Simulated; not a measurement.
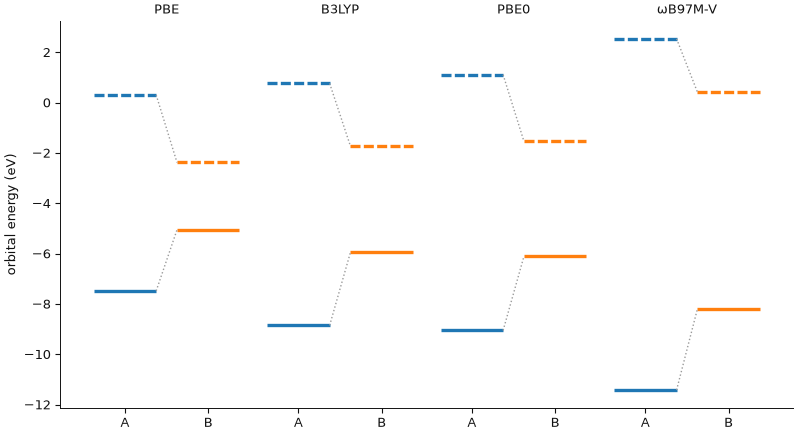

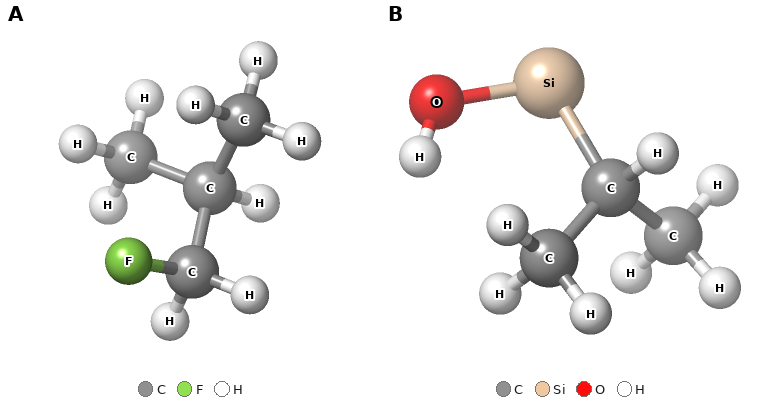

One change: A, C₄H₉F (SMILES CC(C)CF), becomes B, C₃H₈OSi (SMILES CC(C)[Si]O). CH₂F (bound through C) on C is replaced by SiHO (bound through Si). HOMO (solid) and LUMO (dashed) computed in def2-TZVPP at PBE0-D4/def2-TZVP geometries, both minima by their frequencies, gas phase. Empty levels above zero depend strongly on the basis.

What does the change do to HOMO and LUMO?

PBE: the HOMO rises by 2.43 eV, the LUMO falls by 2.68 eV, and the separation goes from 7.78 to 2.67 eV. B3LYP: the HOMO rises by 2.91 eV, the LUMO falls by 2.50 eV, and the separation goes from 9.61 to 4.21 eV. PBE0: the HOMO rises by 2.94 eV, the LUMO falls by 2.64 eV, and the separation goes from 10.16 to 4.57 eV. ωB97M-V: the HOMO rises by 3.22 eV, the LUMO falls by 2.12 eV, and the separation goes from 13.96 to 8.62 eV.

Do the functionals agree on the effect?

They agree on the direction for both levels; the HOMO shift lies between 2.43 and 3.22 eV and the LUMO shift between −2.68 and −2.12 eV, while the separations themselves differ by up to 6.2 eV between functionals.

Note: one conformer of each flexible molecule.
